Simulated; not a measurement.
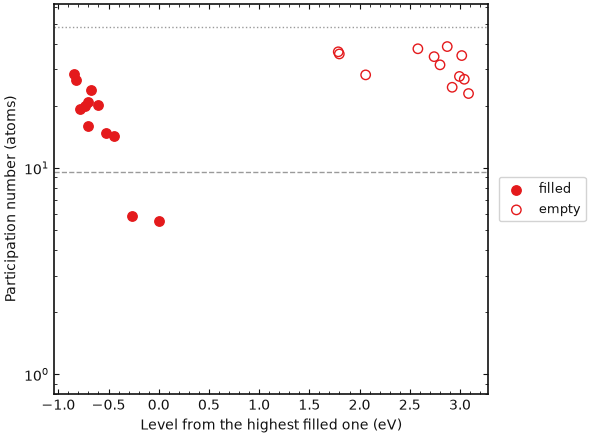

Levels near the gap of a 48-atom cell against the number of atoms over which each spreads (dotted: all atoms; dashed: a fifth of them). Host SnS₂ with C on a site of Sn.

System: Sn₁₅CS₃₂ (slab), 48 atoms in the cell; a = 14.58 Å, b = 14.58 Å, c = 18.00 Å, α = 90.00°, β = 90.00°, γ = 120.00°.

Method: DFT, HSE06, PAW, plane waves, one k point, Γ, 420 eV cutoff, Fermi-Dirac smearing of 0.01 eV.

### Which of these levels are localised (under the dashed line)?

2 of the 24 levels shown spread over less than a fifth of the cell: −0.27 eV (filled, over about 6 atoms, mostly S) and 0.00 eV (filled, over about 6 atoms, mostly S).

### How far apart are the highest filled and the lowest empty level?

The lowest empty level lies 1.79 eV above the highest filled one.

One k point in a finite cell, so levels carry errors of tenths of an eV.

Cost: the HSE06 single point behind this (48 atoms in its input) took 16 min of wall time on 7 threads of Arm Neoverse V2. The host was shared, and the program was a development build.
